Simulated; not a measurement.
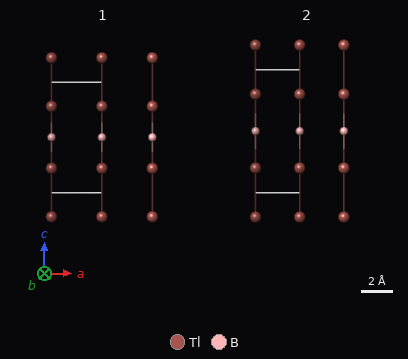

Two geometries of a crystal of Tl₂B (a generated structure, set up in P6/mmm) (coarse preliminary run), drawn at one scale. One is the start of a relaxation, the other its converged end. The picture is a ball-and-stick view of the cell of the calculation, repeated 2 × 1 × 1 with one cell outlined, seen along the b axis.

These are results of DFT PBE, scalar-relativistic, plane waves, PAW, not measurements. (plane-wave cutoff 420 eV; k-point mesh 6 × 6 × 4; occupations gaussian; smearing width 0.1 eV; no spin polarisation; cell and atoms relaxed; force threshold 0.04 eV/Å; at most 70 steps)

### Which geometry has the lower energy?

Structure 2 is the relaxed one. The energy falls by 421 meV per atom in 6 accepted moves (7 points after the start). The largest force component goes from 3.6 to 0.01 eV/Å. Pressure: 3.67 GPa at the start and −0.02 GPa at the end. At 1 point the geometry stayed and the basis and grid were re-selected for the new cell (energy shift of 0.1 meV per atom at most each time). The largest moves relative to the cell, 0.16 Å, are those of Tl atoms. B stays in place. The volume changes by −14.6 %, with a = b 3.789 → 3.320 Å (−12.4 %), c 7.188 → 7.995 Å (+11.2 %). Near-neighbour distances that change, for instance: B–Tl 2.016 → 2.401 Å, Tl–Tl 3.156 → 3.193 Å. The space group stays P6/mmm (No. 191).

Time and hardware: the PBE cell relaxation behind this (3 atoms in its input) needed 8.6 s of wall time on one thread of Intel Xeon 6975P-C (Granite Rapids), with a peak memory of 0.41 GiB. Launch command: `dft run input.yaml --threads 1 --pin off --max-ram 2560MiB --backend cpu --events-out ev --progress --plain --runs-dir out`. The host was shared, and the program was a development build.
